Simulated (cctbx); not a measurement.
# Structure factors of RbH: free atoms against the crystal

RbH in the cubic space group Fm3̄m, with a = 6.018 Å. Static structure factors of the conventional cell, from a PBE density from GPAW (a 550 eV cutoff and 7 × 7 × 7 k-points), are set against those of free spherical atoms at the same places. The cell and the atoms were relaxed with PBE first.

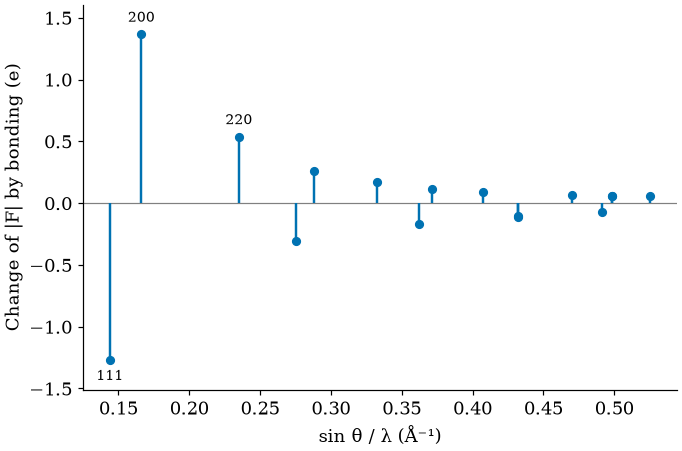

Among the reflections shown the largest change is on 200: |F| goes from 125.92 to 127.29 e, a change of +1.1 %. Past 0.33 Å⁻¹ no reflection shown changes by more than 0.18 e. The outer electrons, which bonding moves, are spread out in space, so they scatter to low angles; the compact cores rule the rest.

| reflection | d (Å) | free atoms (e) | crystal (e) | change (e) |
| --- | --- | --- | --- | --- |
| 111 | 3.474 | 125.39 | 124.11 | −1.272 |
| 200 | 3.009 | 125.92 | 127.29 | 1.367 |
| 220 | 2.128 | 112.59 | 113.13 | 0.538 |
| 311 | 1.814 | 103.36 | 103.06 | −0.307 |
| 222 | 1.737 | 103.47 | 103.73 | 0.259 |
| 400 | 1.504 | 96.78 | 96.95 | 0.173 |
| 331 | 1.381 | 91.58 | 91.41 | −0.171 |
| 420 | 1.346 | 91.58 | 91.69 | 0.116 |

Whether RbH takes this structure at room conditions isn't tested here.

Unless a measurement is named, the values are calculated.

Measured cost of this study's runs, whether or not they are used above (RbH), all on 1 thread of Intel Xeon at 2.80GHz (Skylake/Cascade Lake), shared host:

| program | run | level | atoms | k-mesh | cutoff | wall time |
| --- | --- | --- | --- | --- | --- | --- |
| GPAW | SCF and density | PBE | 2 | 7×7×7 | 550 eV | 14 s |
| cctbx | structure factors | – | – | – | – | 0.6 s |

Each time is that of one step. Some steps read the files of earlier runs, which need not all be listed here.
